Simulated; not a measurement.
# C$_{4}$H$_{10}$OSi: what the fields show

```xyz
16

C     0.0310   -1.1369   -1.3689
C    -0.3810   -1.7336   -0.0029
C     0.9986   -1.2652    0.5465
C     1.5092   -1.2315   -0.9241
O    -0.3922   -1.7280   -2.5595
Si    1.8986   -2.3255    1.8152
H    -0.1315   -2.6589   -2.5319
H    -0.2775   -0.0788   -1.4252
H    -1.2999   -1.3709    0.4845
H    -0.4307   -2.8364   -0.0737
H     0.9100   -0.2319    0.9278
H     1.1530   -2.3652    3.1116
H     2.0127   -3.7226    1.2889
H     3.2753   -1.8019    2.0769
H     2.2111   -0.4382   -1.2265
H     1.9306   -2.2091   -1.2245
```

Geometry: r2SCAN-D4/def2-SVP.

Computed with isolated molecule in a Gaussian basis; Kohn-Sham density functional theory, functional PBE0.

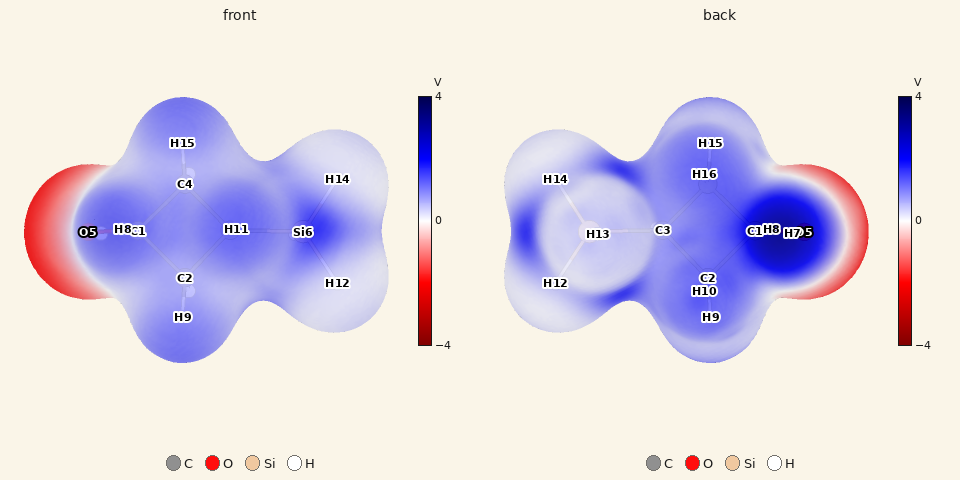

Figure 1. The electrostatic potential painted on the density surface at 0.004 e/bohr³, seen from the front and from behind; red is negative and blue positive.

Q: Describe the electrostatic potential map.

A: The most negative region (about −1.8 V) lies over O5, the most positive (about +3.0 V) over H7. O5 is a likely acceptor of a hydrogen bond.

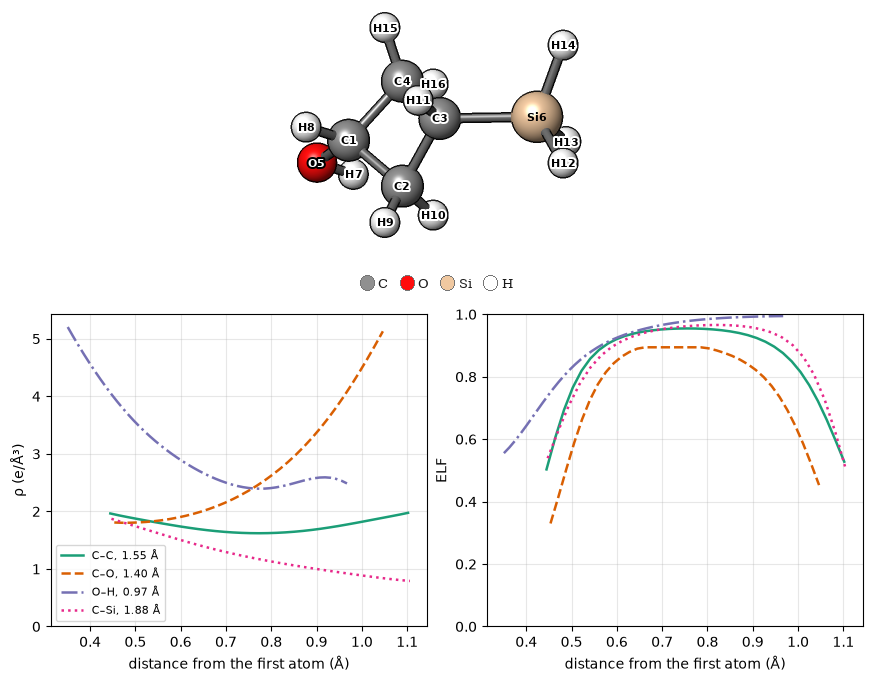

Figure 2. Electron density and ELF along straight lines between neighbouring atoms. The curves leave out the atomic cores. The structure is drawn too.

Q: Compare the contacts.

A: C–C (1.55 Å): ρ at the midpoint is about 1.6 e/Å³; the ELF peaks at about 0.95 between the atoms (a shared electron pair).
C–O (1.40 Å): ρ is about 2.1 e/Å³ halfway, with its minimum of 1.8 e/Å³ about 0.5 Å from C; the ELF peaks at about 0.90 between the atoms (a shared but strongly polarised pair).
O–H (0.97 Å): the density is about 3.7 e/Å³ at the midpoint; the ELF climbs to about 1 towards the hydrogen, as it does in any bond to H: an ordinary covalent bond to hydrogen.
C–Si (1.88 Å): ρ is about 0.95 e/Å³ halfway; the ELF peaks at about 0.95 between the atoms: localised, covalent bonding.

The run behind this (16 atoms in its input) took 31 s (wall time) on 2 threads of AMD EPYC (Zen 3). The command was `dft run input.yaml --threads 2 --pin off --max-ram 5220MiB --events-out events.jsonl --progress --plain --runs-dir runs`. The host was shared, and the program was a development build.
